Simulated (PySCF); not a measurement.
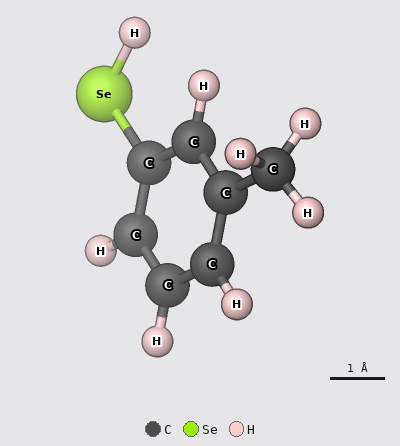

**Figure 1.** The structure (ball-and-stick view, seen at a tilt).

## Run report: C7H8Se, NMR shielding calculation

C7H8Se, SMILES Cc1cccc([SeH])c1, computed with GIAO PBE0/3-21G NMR shielding, non-relativistic, gas phase (PySCF 2.14.0).

The geometry comes from this level: GFN2-xTB. It belongs to a series of runs on one base structure; here: PBE0/3-21G; grid level 4. Figures and captions count atoms from 1; the log counts them from 0 in places.

### Input
```
{"job": {"kind": "nmr", "xc": "PBE0", "basis": "3-21G", "pop": true, "grid": 4}, "charge": 0, "multiplicity": 1}
C      2.315160     0.266263    -0.061211
C      0.859206    -0.083621    -0.007890
C      0.444997    -1.391596     0.210299
C     -0.901898    -1.703565     0.280132
C     -1.855495    -0.714471     0.133108
C     -1.447786     0.593960    -0.086083
Se    -2.796702     1.944072    -0.291543
C     -0.100362     0.908532    -0.156280
H      2.504114     1.027377    -0.814960
H      2.916091    -0.611038    -0.286055
H      2.637323     0.661361     0.902563
H      1.182981    -2.171918     0.324726
H     -1.211548    -2.724416     0.449354
H     -2.909766    -0.950598     0.184671
H     -1.852916     3.027285    -0.463586
H      0.209000     1.931317    -0.328656
```

The first line tells a small driver script what to run in PySCF; the rest is the geometry in Å.

Machine: 1 CPU thread, shared host.

Launched with:
```bash
OMP_NUM_THREADS=1 python <driver script> task.json out
```

### Output
```
coarse grid: 63368 points
cycle   1  E = -2659.6067550952  dE = -1.071e+00  |g| = 3.262e-01  |ddm| = 4.576e+00
cycle   2  E = -2659.6199818213  dE = -1.323e-02  |g| = 2.629e-01  |ddm| = 9.227e-01
cycle   3  E = -2659.6396552681  dE = -1.967e-02  |g| = 4.486e-02  |ddm| = 3.935e-01
cycle   4  E = -2659.6400255010  dE = -3.702e-04  |g| = 2.619e-02  |ddm| = 8.836e-02
cycle   5  E = -2659.6402150069  dE = -1.895e-04  |g| = 6.457e-03  |ddm| = 3.997e-02
cycle   6  E = -2659.6402267433  dE = -1.174e-05  |g| = 8.987e-04  |ddm| = 9.115e-03
cycle   7  E = -2659.6402269373  dE = -1.940e-07  |g| = 3.517e-04  |ddm| = 1.519e-03
final grid: 356112 points
cycle   8  E = -2659.6401746433  dE =  1.170e-08  |g| = 4.921e-04  |ddm| = 1.385e-03
cycle   9  E = -2659.6401745204  dE =  1.229e-07  |g| = 8.132e-04  |ddm| = 1.734e-03
cycle  10  E = -2659.6401747140  dE = -1.936e-07  |g| = 7.359e-05  |ddm| = 1.100e-03
cycle  11  E = -2659.6401747154  dE = -1.416e-09  |g| = 8.941e-06  |ddm| = 9.026e-05
cycle  12  E = -2659.6401747154  dE = -2.274e-11  |g| = 2.532e-06  |ddm| = 1.490e-05
```

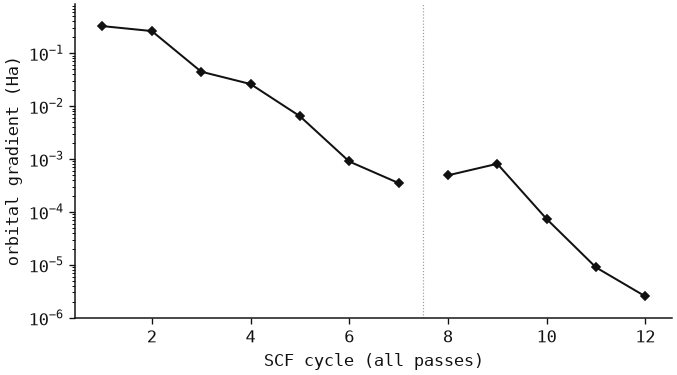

**Figure 2.** Convergence of the self-consistent field: orbital gradient against the SCF cycle. The dotted line marks the change from a coarse to the final integration grid. The first 7 cycles use a coarse grid, the final grid takes over at cycle 8, and the field converges after 12 cycles in all.

```
converged SCF energy = -2659.6401747154

GIAO shielding tensors (ppm)
atom      isotropic    diamagn.    paramagn.     s11        s22        s33       span
  0 C      185.963     246.158     -60.195    167.102    181.036    209.751     42.650
  1 C       86.398     248.997    -162.599      5.533     60.830    192.832    187.299
  2 C       96.805     252.457    -155.653     13.931     88.703    187.781    173.850
  3 C       94.428     253.825    -159.397      6.672     80.858    195.754    189.082
  4 C       98.411     254.140    -155.730     14.316     90.403    190.513    176.197
  5 C       87.215     260.981    -173.765     15.727     73.267    172.652    156.925
  6 Se    1934.322    2973.457   -1039.135   1626.621   1718.932   2457.414    830.793
  7 C       93.181     252.498    -159.317     12.921    103.047    163.575    150.654
  8 H       30.806      30.027       0.778     25.345     30.399     36.673     11.328
  9 H       31.065      30.603       0.462     25.689     30.254     37.251     11.562
 10 H       30.490      29.438       1.053     26.588     28.057     36.826     10.239
 11 H       26.419      32.043      -5.624     23.097     27.130     29.030      5.933
 12 H       26.140      30.735      -4.595     23.043     27.338     28.040      4.996
 13 H       26.489      31.249      -4.759     22.106     26.741     30.622      8.516
 14 H       30.252      30.030       0.222     20.286     29.291     41.178     20.891
 15 H       26.411      33.528      -7.117     21.107     25.660     32.466     11.359
```

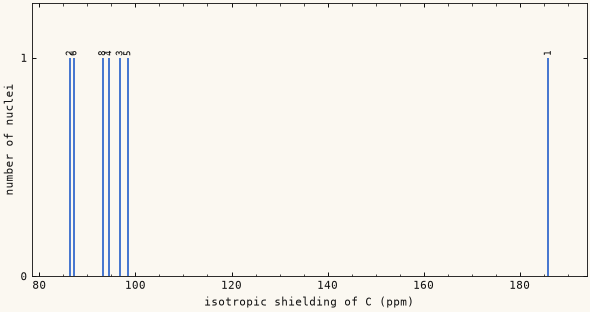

**Figure 3.** Isotropic shieldings of the carbon nuclei in this fixed geometry, labelled by atom number; shielding grows to the right, so chemical shift grows to the left. The least shielded is C2 (86.4 ppm), the most shielded C1 (186.0 ppm).

### Results in brief

| quantity | value |
| --- | --- |
| outcome | converged |
| total energy | −2659.640175 hartree |
| HOMO | −5.96 eV |
| LUMO | 0.17 eV |
| dipole moment | 1.55 D |
| isotropic shielding, C | 86.4 to 186.0 ppm |
| isotropic shielding, Se | 1934.3 ppm |
| isotropic shielding, H | 26.1 to 31.1 ppm |
| wall time | 17 s |
| peak memory | 0.64 GiB |

### Remarks

Settings chosen away from the usual ones: PBE0/3-21G; grid level 4. Spin–orbit coupling is left out, which matters for the heavy atoms.

Hardware: one thread of Arm Neoverse V2. The machine was shared with other jobs.
